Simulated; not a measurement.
# Sb3C5: what a guessed cell relaxes into, part 2 of 3

Where does this trial cell of Sb3C5 go when cell and atoms are let free?

DFT PBE, scalar-relativistic, plane waves, PAW. Earlier steps stand in the parts before.

## 3. Coarse relaxation

Input file input.yaml:

```yaml
crystal:
  lattice:
    - [5.65836748, 0.0, 0.0]
    - [0.0, 5.65836748, 0.0]
    - [0.0, 0.0, 5.65836748]
  atoms:
    - { symbol: Sb, position: [0.5, 0.0, 0.0] }
    - { symbol: Sb, position: [0.0, 0.5, 0.0] }
    - { symbol: Sb, position: [0.0, 0.0, 0.5] }
    - { symbol: C, position: [0.0, 0.5, 0.5] }
    - { symbol: C, position: [0.5, 0.0, 0.5] }
    - { symbol: C, position: [0.5, 0.5, 0.0] }
    - { symbol: C, position: [0.0, 0.0, 0.0] }
    - { symbol: C, position: [0.5, 0.5, 0.5] }
basis:
  ecutwfc: 420
kpoints:
  mp_grid: { grid: [4, 4, 4] }
hamiltonian:
  xc: pbe
scf:
  occupations: { method: gaussian, width: 0.1 }
  lower_state_search: "off"
output:
  forces: true
  stress: true
  eigenvalues: true
relax:
  adjacent_minimum: "off"
  f_tol: 0.04
  max_steps: 70
  cell: { stress_tol: 0.4 }
```

Run with:

```console
$ dft run input.yaml --threads 1 --pin off --max-ram 2048MiB --backend cpu --events-out ev --progress --plain --runs-dir out
```

Log:

```text
Warning: RAYON_NUM_THREADS=1 ignored (pool sized by the plan → 1); use --threads N
Engine: dft, x86_64-unknown-linux-gnu
Pseudopotentials: kind: paw
Pseudopotential: Sb, paw, valence charge 15, recommended cutoff 420 eV (normal), Sb.paw
Pseudopotential: C, paw, valence charge 4, recommended cutoff 420 eV (normal), C.paw
Functional definition: PBE
  parameter kappa = 0.804
  parameter beta = 0.06672455060314922
  exchange = pbe_x(kappa = kappa, mu = beta*pi^2/3)
  correlation = pbe_c(beta = beta)
Crystal: 8 atoms, lattice volume = 181.165 Å³
Basis set: ecut = 420 eV, 3575 PW (Γ), exchange–correlation on 80×80×80 points (8 copies of the dense FFT grid, shifted against one another)
Bands: 41, of which v1, the nominal top of the filled ones, is band 33 counted from 1 (32 counted from 0)
Symmetry: 48 space group operations
Space group: Pm-3m (ITA 221), of the structure as read, at distance tolerance 5.7e-5 Å
k-points: 10 of 64
Non-local potential: Sb, projectors of the file, l = 0: 2, l = 1: 2, l = 2: 2, l = 3: 2
Non-local potential: C, projectors of the file, l = 0: 2, l = 1: 2, l = 2: 1
PAW form: soft (Blöchl's): semilocal exchange-correlation on the pseudo side does not see the compensation charge
PAW one-centre angular grid: Sb, 590 points (default); XC on 64 Gauss nodes
PAW one-centre angular grid: C, 110 points (default); XC on 64 Gauss nodes
Initial density: superposition of atomic densities (neutral atoms: chi_scale 0, normalization atom), corrected by the library's trained network
Initial wavefunctions: pseudopotential atomic-orbital guess
Functional: x = pbe(κ = 0.804, μ = 0.2195149727645171), c = pbe(β = 0.06672455060314922)
SCF iter   1: F=—  HF=-20681.755638 eV  |F-HF|=—  |Δ(HF+E_count)|=         —  Δρ=6.03e-3  dr2=1.78e-1  ethr=1.77e-3  ⟨swp⟩=6.1  Hψ=1560  notcnv=0
preconditioner: auto → Kerker (q_TF=auto, 2.300 Å⁻¹)  [metal: Δε(μ)=0.047 eV  Ē_g=6.302 eV  σ=0.100 eV  W_gap=0.26  n_scr=32 (ndim 8)  ℏωp=16.3 eV  f_vac=0.000  D(μ)=9.50/eV (n_scr^D=80)]
SCF iter   2: F=—  HF=-20681.734016 eV  |F-HF|=—  |Δ(HF+E_count)|=   2.16e-2  Δρ=2.37e-3  dr2=2.99e-2  ethr=2.75e-4  ⟨swp⟩=1.0  Hψ=490  notcnv=0  defer=1
SCF iter   3: F=—  HF=-20681.730409 eV  |F-HF|=—  |Δ(HF+E_count)|=   3.61e-3  Δρ=5.11e-4  dr2=4.40e-4  ethr=4.60e-5  ⟨swp⟩=1.9  Hψ=469  notcnv=0  defer=1
SCF iter   4: F=—  HF=-20681.730398 eV  |F-HF|=—  |Δ(HF+E_count)|=   1.12e-5  Δρ=1.74e-4  dr2=7.71e-5  ethr=6.77e-7  ⟨swp⟩=2.0  Hψ=689  notcnv=0  defer=1
SCF iter   5: F=—  HF=-20681.730505 eV  |F-HF|=—  |Δ(HF+E_count)|=   1.07e-4  Δρ=6.44e-5  dr2=6.85e-6  ethr=1.19e-7  ⟨swp⟩=2.7  Hψ=703  notcnv=0  defer=1
SCF iter   6: F=—  HF=-20681.730507 eV  |F-HF|=—  |Δ(HF+E_count)|=   2.60e-6  Δρ=1.39e-5  dr2=6.48e-7  ethr=1.05e-8  ⟨swp⟩=2.1  Hψ=649  notcnv=0  defer=1
SCF iter   7: F=—  HF=-20681.730508 eV  |F-HF|=—  |Δ(HF+E_count)|=   2.37e-7  Δρ=8.05e-6  dr2=1.13e-7  ethr=1.54e-10  ⟨swp⟩=10.1  Hψ=1770  notcnv=0
SCF iter   8: F=-20681.730508 eV  HF=-20681.730508 eV  |F-HF|=2.06e-9  |Δ(HF+E_count)|=   1.72e-8  Δρ=1.29e-6  dr2=3.97e-9  ethr=1.54e-10  ⟨swp⟩=4.3  Hψ=1272  notcnv=0
SCF 1 converged in 8 iterations: F = -20681.730508 eV  dr2 = 3.97e-9
relax step   1: F+E_penalty+E_count = -20681.73050765 eV  Δ(F+E_penalty+E_count) = +0.000e0 eV  max|allowed force component| = 3.022e-29 eV/Å  Δτ_max = 0.0000 Å  P = -20.782 GPa  Ω = 181.165 Å³  (8 SCF iters, dr2 threshold 1.00e-7 eV, accepted)
Crystal: 8 atoms, lattice volume = 155.940 Å³
Basis set: ecut = 420 eV, 2969 PW (Γ), exchange–correlation on 80×80×80 points (8 copies of the dense FFT grid, shifted against one another)
Initial density: handed on by an earlier stage of this run
Initial wavefunctions: those handed on with the density
iter 1 solved again at ethr=1.01e-3 eV; its pass at ethr=3.10e-3 eV (dr2=6.55e-1 eV) is discarded
SCF iter   1: F=—  HF=-20685.254850 eV  |F-HF|=—  |Δ(HF+E_count)|=         —  Δρ=1.52e-2  dr2=6.56e-1  ethr=1.01e-3  ⟨swp⟩=1.5  Hψ=2240  notcnv=0
preconditioner: auto → Kerker (q_TF=auto, 2.358 Å⁻¹)  [metal: Δε(μ)=0.050 eV  Ē_g=6.968 eV  σ=0.100 eV  W_gap=0.26  n_scr=32 (ndim 8)  ℏωp=17.6 eV  f_vac=0.000  D(μ)=5.37/eV (n_scr^D=32)]
SCF iter   2: F=—  HF=-20685.170168 eV  |F-HF|=—  |Δ(HF+E_count)|=   8.47e-2  Δρ=6.84e-3  dr2=1.37e-1  ethr=1.01e-3  ⟨swp⟩=1.9  Hψ=508  notcnv=0
SCF iter   3: F=—  HF=-20685.151888 eV  |F-HF|=—  |Δ(HF+E_count)|=   1.83e-2  Δρ=1.20e-3  dr2=2.10e-3  ethr=2.10e-4  ⟨swp⟩=2.0  Hψ=496  notcnv=0
SCF iter   4: F=—  HF=-20685.152895 eV  |F-HF|=—  |Δ(HF+E_count)|=   1.01e-3  Δρ=3.20e-4  dr2=2.23e-4  ethr=3.23e-6  ⟨swp⟩=2.1  Hψ=535  notcnv=0
SCF iter   5: F=—  HF=-20685.153000 eV  |F-HF|=—  |Δ(HF+E_count)|=   1.06e-4  Δρ=9.55e-5  dr2=1.95e-5  ethr=3.44e-7  ⟨swp⟩=2.0  Hψ=555  notcnv=0
SCF iter   6: F=—  HF=-20685.153019 eV  |F-HF|=—  |Δ(HF+E_count)|=   1.90e-5  Δρ=2.83e-5  dr2=1.96e-6  ethr=3.00e-8  ⟨swp⟩=2.0  Hψ=582  notcnv=0
SCF iter   7: F=-20685.153020 eV  HF=-20685.153020 eV  |F-HF|=2.91e-8  |Δ(HF+E_count)|=   1.02e-6  Δρ=4.92e-6  dr2=4.99e-8  ethr=1.23e-9  ⟨swp⟩=7.2  Hψ=1628  notcnv=0
SCF 2 converged in 7 iterations: F = -20685.153020 eV  dr2 = 4.99e-8
relax step   2: F+E_penalty+E_count = -20685.15302034 eV  Δ(F+E_penalty+E_count) = -3.423e0 eV  max|allowed force component| = 2.086e-29 eV/Å  Δτ_max = 0.0000 Å  P = -22.099 GPa  Ω = 155.940 Å³  energy of the carried Pulay correction = +2.478e-2 eV  (7 SCF iters, dr2 threshold 8.00e-7 eV, accepted)
Crystal: 8 atoms, lattice volume = 133.173 Å³
Basis set: ecut = 420 eV, 2553 PW (Γ), exchange–correlation on 80×80×80 points (8 copies of the dense FFT grid, shifted against one another)
iter 1 solved again at ethr=1.05e-3 eV; its pass at ethr=3.10e-3 eV (dr2=6.83e-1 eV) is discarded
SCF iter   1: F=—  HF=-20688.386853 eV  |F-HF|=—  |Δ(HF+E_count)|=         —  Δρ=1.79e-2  dr2=6.91e-1  ethr=1.05e-3  ⟨swp⟩=1.2  Hψ=2187  notcnv=0
preconditioner: auto → Kerker (q_TF=auto, 2.421 Å⁻¹)  [metal: Δε(μ)=0.020 eV  Ē_g=7.787 eV  σ=0.100 eV  W_gap=0.11  n_scr=26 (ndim 8)  ℏωp=19.0 eV  f_vac=0.000  D(μ)=3.13/eV (n_scr^D=18)]
SCF iter   2: F=—  HF=-20688.282116 eV  |F-HF|=—  |Δ(HF+E_count)|=   1.05e-1  Δρ=8.64e-3  dr2=1.66e-1  ethr=1.05e-3  ⟨swp⟩=1.9  Hψ=521  notcnv=0
SCF iter   3: F=—  HF=-20688.254210 eV  |F-HF|=—  |Δ(HF+E_count)|=   2.79e-2  Δρ=1.46e-3  dr2=2.43e-3  ethr=2.55e-4  ⟨swp⟩=2.0  Hψ=551  notcnv=0
SCF iter   4: F=—  HF=-20688.255283 eV  |F-HF|=—  |Δ(HF+E_count)|=   1.07e-3  Δρ=3.21e-4  dr2=1.75e-4  ethr=3.73e-6  ⟨swp⟩=1.9  Hψ=526  notcnv=0
SCF iter   5: F=—  HF=-20688.255381 eV  |F-HF|=—  |Δ(HF+E_count)|=   9.73e-5  Δρ=9.58e-5  dr2=1.23e-5  ethr=2.69e-7  ⟨swp⟩=2.4  Hψ=696  notcnv=0
SCF iter   6: F=—  HF=-20688.255390 eV  |F-HF|=—  |Δ(HF+E_count)|=   9.32e-6  Δρ=2.66e-5  dr2=1.47e-6  ethr=1.89e-8  ⟨swp⟩=2.8  Hψ=730  notcnv=0
SCF iter   7: F=-20688.255390 eV  HF=-20688.255390 eV  |F-HF|=4.80e-9  |Δ(HF+E_count)|=   1.31e-7  Δρ=4.94e-6  dr2=3.44e-8  ethr=1.23e-9  ⟨swp⟩=7.6  Hψ=1633  notcnv=0
SCF 3 converged in 7 iterations: F = -20688.255390 eV  dr2 = 3.44e-8
relax step   3: F+E_penalty+E_count = -20688.25539006 eV  Δ(F+E_penalty+E_count) = -3.102e0 eV  max|allowed force component| = 5.074e-30 eV/Å  Δτ_max = 0.0000 Å  P = -20.413 GPa  Ω = 133.173 Å³  energy of the carried Pulay correction = +5.058e-2 eV  (7 SCF iters, dr2 threshold 8.00e-7 eV, accepted)
[... 11 lines left out ...]
relax step   4: F+E_penalty+E_count = -20690.42552479 eV  Δ(F+E_penalty+E_count) = -2.170e0 eV  max|allowed force component| = 1.648e-29 eV/Å  Δτ_max = 0.0000 Å  P = -11.216 GPa  Ω = 112.737 Å³  energy of the carried Pulay correction = +7.713e-2 eV  (6 SCF iters, dr2 threshold 8.00e-7 eV, accepted)
[... 11 lines left out ...]
relax step   5: F+E_penalty+E_count = -20690.83896049 eV  Δ(F+E_penalty+E_count) = -4.134e-1 eV  max|allowed force component| = 9.795e-30 eV/Å  Δτ_max = 0.0000 Å  P = +1.332 GPa  Ω = 101.420 Å³  energy of the carried Pulay correction = +9.346e-2 eV  (6 SCF iters, dr2 threshold 8.00e-7 eV, accepted)
[... 12 lines left out ...]
relax step   6: F+E_penalty+E_count = -20690.84129590 eV  Δ(F+E_penalty+E_count) = -2.335e-3 eV  max|allowed force component| = 9.105e-30 eV/Å  Δτ_max = 0.0000 Å  P = -0.033 GPa  Ω = 102.346 Å³  energy of the carried Pulay correction = +9.208e-2 eV  (6 SCF iters, dr2 threshold 8.00e-7 eV, accepted)
Basis set: ecut = 420 eV, 2007 PW (Γ), exchange–correlation on 64×64×64 points (8 copies of the dense FFT grid, shifted against one another)
Initial wavefunctions: pseudopotential atomic-orbital guess (no wavefunctions were taken with the density)
iter 1 solved again at ethr=3.41e-7 eV; its pass at ethr=3.10e-3 eV (dr2=2.22e-4 eV) is discarded
SCF iter   1: F=—  HF=-20690.820682 eV  |F-HF|=—  |Δ(HF+E_count)|=         —  Δρ=4.42e-4  dr2=2.64e-5  ethr=3.41e-7  ⟨swp⟩=2.7  Hψ=2630  notcnv=0
preconditioner: auto → Resta (q_TF=auto, 2.529 Å⁻¹)  ε∞=3.1  [insulator: Δε(μ)=0.112 eV  Ē_g=20.191 eV  σ=0.100 eV  W_gap=0.53  n_scr=26 (ndim 8)  ℏωp=29.6 eV  f_vac=0.000  D(μ)=2.59/eV (n_scr^D=18)  ε∞_Penn≈3.1]
SCF iter   2: F=—  HF=-20690.820821 eV  |F-HF|=—  |Δ(HF+E_count)|=   1.38e-4  Δρ=2.31e-4  dr2=6.23e-6  ethr=4.06e-8  ⟨swp⟩=2.0  Hψ=555  notcnv=0
SCF iter   3: F=—  HF=-20690.820859 eV  |F-HF|=—  |Δ(HF+E_count)|=   3.82e-5  Δρ=1.68e-5  dr2=4.88e-8  ethr=9.58e-9  ⟨swp⟩=2.0  Hψ=584  notcnv=0
SCF iter   4: F=—  HF=-20690.820856 eV  |F-HF|=—  |Δ(HF+E_count)|=   2.85e-6  Δρ=2.57e-6  dr2=3.20e-9  ethr=7.51e-11  ⟨swp⟩=2.7  Hψ=766  notcnv=0
iter 5 did not close the SCF: its close was put off for the readings that it lacked (scf_convergence_deferred on its scf_iter line)
SCF iter   5: F=-20690.820856 eV  HF=-20690.820856 eV  |F-HF|=8.37e-11  |Δ(HF+E_count)|=  9.39e-10  Δρ=3.05e-7  dr2=1.14e-10  ethr=4.93e-12  ⟨swp⟩=2.1  Hψ=540  notcnv=0
SCF iter   6: F=-20690.820856 eV  HF=-20690.820856 eV  |F-HF|=2.18e-11  |Δ(HF+E_count)|=  4.73e-11  Δρ=7.40e-8  dr2=4.45e-12  ethr=1.00e-12  ⟨swp⟩=1.9  Hψ=1182  notcnv=0
SCF 7 converged in 6 iterations: F = -20690.820856 eV  dr2 = 4.45e-12
relax step   7: F+E_penalty+E_count = -20690.82085598 eV  Δ(F+E_penalty+E_count) = +2.044e-2 eV  max|allowed force component| = 3.140e-29 eV/Å  Δτ_max = 0.0000 Å  P = -0.227 GPa  Ω = 102.346 Å³  stress off target by 2.27e-1 GPa  SCF on the basis re-selected at this cell (its energy is not comparable with the rows above)  (6 SCF iters)
basis re-selected at this cell: Δ(F+E_penalty+E_count) = +2.044e-2 eV, ΔP = -0.195 GPa vs the last step (what re-selecting the basis moved, of the pressure what is left beyond the Pulay correction that the steps carried, after the strain that the cell walked since its last selection, with what the two solves' SCF thresholds leave and, on support functions, any second-order correction that the steps lacked; it is no measure of the basis error at this ecutwfc). The dense FFT grid was sized anew with the basis: this SCF ran on 32×32×32 points, the steps before it on 40×40×40, so part of this shift can come from that change (see relax.cell in the input reference). This SCF's stress stands 2.27e-1 GPa from its target on what of the cell is left free (relax.cell.stress_tol is 4.00e-1 GPa) and its largest allowed force component is 3.14e-29 eV/Å (relax.f_tol is 4.00e-2 eV/Å): within both
SCF converged after 6 iterations
Free energy (F): -20690.820856 eV
Harris-Foulkes:  -20690.820856 eV  (|F-HF|=2.18e-11)
Internal energy: -20690.807885 eV  (E = F + TS)
E sigma→0 (E₀):  -20690.814371 eV
Entropy (-TS):   -0.012971 eV (-1.621 meV/atom)
Fermi energy:    12.914285 eV
--- Per-component energies (eV) ---
  E_band       = -263.826838
  E_kinetic    = 1035.611684
  E_local      = -4417.545486  (includes V_loc(G=0)·N_el)
  E_nonlocal   = 1231.277634
  E_hartree    = 1993.487983
  E_xc         = -650.270451
  E_vxc        = -579.970467  (∫ρ·V_xc dr)
  E_paw        = -14223.238166  (= ΣΔE_a)
  E_vpaw       = -1520.176110  (= ΣTr[D̂ρ^β])
  E_aug_tail   = 0.000015  (compensation charges beyond the density's cutoff)
  E_ewald      = -5660.131099
  E_smearing   = -0.012971  (= −TS)
  E_closure    = 0.000000  (closes the sum)
  Σ components = -20690.820856   (vs F -20690.820856, Δ=0.00e0)
--- Forces (eV/Å), atoms counted from 1 ---
  atom   1  Sb     0.00000000     0.00000000     0.00000000
  atom   2  Sb    -0.00000000     0.00000000     0.00000000
  atom   3  Sb     0.00000000    -0.00000000     0.00000000
  atom   4  C      0.00000000    -0.00000000     0.00000000
  atom   5  C      0.00000000     0.00000000    -0.00000000
  atom   6  C     -0.00000000     0.00000000     0.00000000
  atom   7  C     -0.00000000     0.00000000     0.00000000
  atom   8  C      0.00000000    -0.00000000     0.00000000
  max |Σ_I F_I| component: 3.49e-29 eV/Å
--- Stress (GPa, compression-positive) ---
       -0.227430      -0.000000       0.000000
       -0.000000      -0.227430       0.000000
        0.000000       0.000000      -0.227430
  P = ⅓ Tr σ = -0.2274 GPa (-2.274 kbar)
--- Band table (eV; the first three rows and the last of 10) ---
  k-point 0: bands = ["-16.6874", "-16.6492", "-16.6492", "-16.6492", "-16.5782", "-16.5782", "-16.5554", "-16.5554", "-16.5133", "-16.5133", "-16.5133", "-16.5103", "-16.5103", "-16.5103", "-16.4712", "-3.1796", "2.1102", "2.1102", "2.1339", "5.0786", "5.0786", "5.0786", "6.1501", "8.0899", "8.0899", "8.8033", "8.8033", "8.8033", "9.0953", "9.0953", "9.0953", "11.7751", "11.7751", "11.7751", "12.5896", "17.3633", "17.3633", "17.3633", "17.6240", "17.6240", "17.6240"]
  k-point 1: bands = ["-16.6707", "-16.6481", "-16.6296", "-16.6296", "-16.5818", "-16.5674", "-16.5654", "-16.5527", "-16.5315", "-16.5315", "-16.5144", "-16.5137", "-16.5137", "-16.5103", "-16.4835", "-2.7944", "0.4439", "2.4150", "2.4429", "5.0884", "5.4431", "5.4431", "5.7454", "6.9188", "8.1598", "8.1598", "8.4592", "9.2847", "9.2847", "9.8362", "11.2891", "11.2891", "11.4960", "11.8904", "14.7425", "16.0158", "17.6524", "17.6524", "17.6922", "18.4997", "18.4997"]
  k-point 2: bands = ["-16.6470", "-16.6454", "-16.5996", "-16.5824", "-16.5824", "-16.5803", "-16.5803", "-16.5698", "-16.5604", "-16.5391", "-16.5154", "-16.5141", "-16.5141", "-16.5103", "-16.5028", "-1.9432", "-1.1332", "2.9546", "3.0863", "4.0327", "4.3160", "6.1242", "6.1242", "7.1479", "7.1479", "7.8798", "8.5172", "9.8847", "9.8847", "10.5135", "10.5135", "11.9476", "12.2917", "14.3747", "14.8690", "15.0196", "17.4917", "17.7299", "17.7299", "18.2584", "18.3105"]
  k-point 9: bands = ["-16.6289", "-16.6289", "-16.6289", "-16.6018", "-16.6018", "-16.6018", "-16.5673", "-16.5673", "-16.5673", "-16.5474", "-16.5020", "-16.5020", "-16.4970", "-16.4970", "-16.4970", "0.3657", "1.5279", "1.5279", "1.5279", "1.6974", "1.6974", "1.6974", "2.7660", "12.0665", "12.0665", "12.0665", "12.3302", "12.3302", "12.3302", "13.4003", "13.4003", "13.5010", "13.5010", "13.5010", "13.9769", "14.7943", "15.2625", "15.2625", "15.2625", "15.5772", "15.5772"]
--- Relaxed structure (6 steps of the walk, 6 accepted, 1 SCFs on fresh bases) ---
  F+E_penalty+E_count = -20690.82085598 eV   max|allowed force component| = 3.140e-29 eV/Å   (the final SCF, on the basis selected at the relaxed cell)
  cell:  # Å, volume = 102.3458 Å³
    - [4.6776022944866025, 5.762743505471182e-34, 4.686429531342274e-33]
    - [4.684924898573222e-33, 4.6776022944866025, 0.0]
    - [3.6592668943357474e-33, 0.0, 4.6776022944866025]
  atoms:
    - { symbol: Sb, position: [0.5, -3.8060169471712866e-47, -3.848781182532762e-48] }
    - { symbol: Sb, position: [8.894960955186827e-48, 0.5, 6.348466731898987e-48] }
    - { symbol: Sb, position: [-6.842277657836021e-49, 3.8622988326756474e-48, 0.5] }
    - { symbol: C, position: [3.0961306401707994e-47, 0.5, 0.5] }
    - { symbol: C, position: [0.5, 3.6563421234061236e-48, 0.5] }
    - { symbol: C, position: [0.5, 0.5, 6.842277657836021e-49] }
    - { symbol: C, position: [-4.4791959719509584e-48, 1.1117689383417348e-47, -2.6200021433233887e-49] }
    - { symbol: C, position: [0.5, 0.5, 0.5] }
```

Run time: 20 s. Hardware: 1 thread of Intel Xeon 6975P-C (Granite Rapids), shared host; peak memory 0.46 GiB.

Step by step:

```
step  energy from step 1 (eV/cell)  largest force component (eV/Å)  pressure (GPa)  volume (Å³)
   1                        0.0000                          0.0000          -20.78       181.16
   2                       -3.4225                          0.0000          -22.10       155.94
   3                       -6.5249                          0.0000          -20.41       133.17
   4                       -8.6950                          0.0000          -11.22       112.74
   5                       -9.1085                          0.0000            1.33       101.42
   6                       -9.1108                          0.0000           -0.03       102.35
   7                       -9.0903                          0.0000           -0.23       102.35
```

Step 1 is the start. Step 7 repeats the geometry before it on a plane-wave basis chosen anew for that cell, so its energy need not be comparable with the rows above.

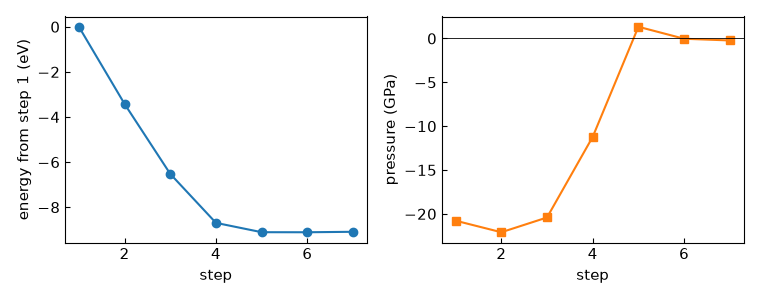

Energy and pressure along the relaxation.

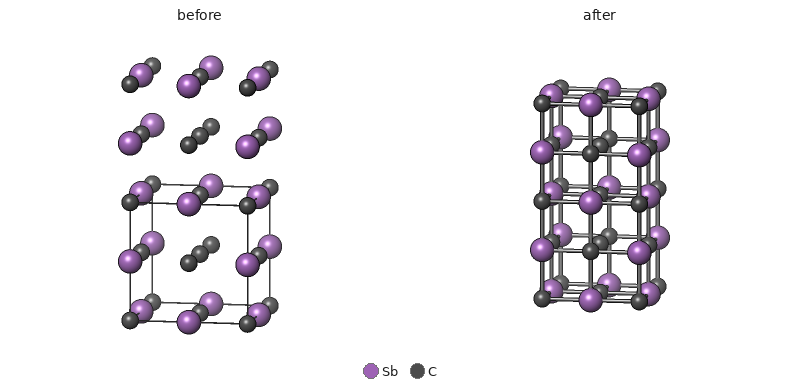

Before and after, at one scale.

|  | before | after | change |
| --- | --- | --- | --- |
| a (Å) | 5.658 | 4.678 | -17.3 % |
| b (Å) | 5.658 | 4.678 | -17.3 % |
| c (Å) | 5.658 | 4.678 | -17.3 % |
| volume (Å³/atom) | 22.65 | 12.79 | -43.5 % |
| shortest distance (Å) | 2.829 | 2.339 | -17.3 % |
| space group (0.01 Å) | Pm-3m | Pm-3m | same |

The run keeps the 48 symmetry operations of the start, so it could not have lowered the symmetry.

[end of part 2 of 3]
